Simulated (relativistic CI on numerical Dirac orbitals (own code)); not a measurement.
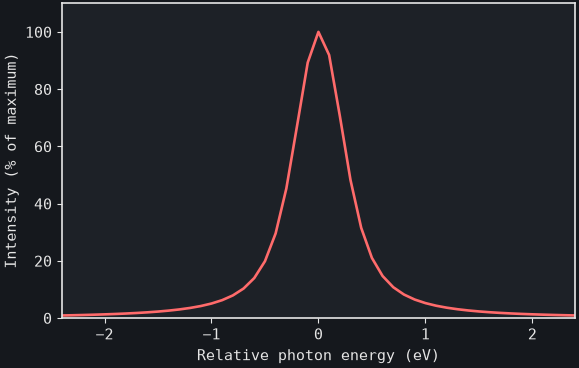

L₂,₃ X-ray absorption of nominal Cu²⁺ (d⁹) with Δ = 6.6, U_dd = 7.3, U_pd = 8.6, 10Dq = −0.2 (ligand 0), V(eg) = 1.02, V(t2g) = −1.74 eV, final-state hopping scaled by 1. Charge-transfer multiplet model of a cubic metal–ligand cluster, up to 1 ligand hole (L), atomic integrals computed for Dirac–Coulomb–Breit ions and scaled by 0.9, 20 K, Voigt broadening (Lorentzian 0.4 eV, Gaussian 0.3 eV). Energies are counted from the highest peak in the lower part of the range.

Question: What does the figure show?

Answer: The main maxima lie at 0.0 eV (100), heights in % of the largest. The ground state is 94 % d⁹ and 6 % d¹⁰L, with 9.06 d electrons and S = 0.50.
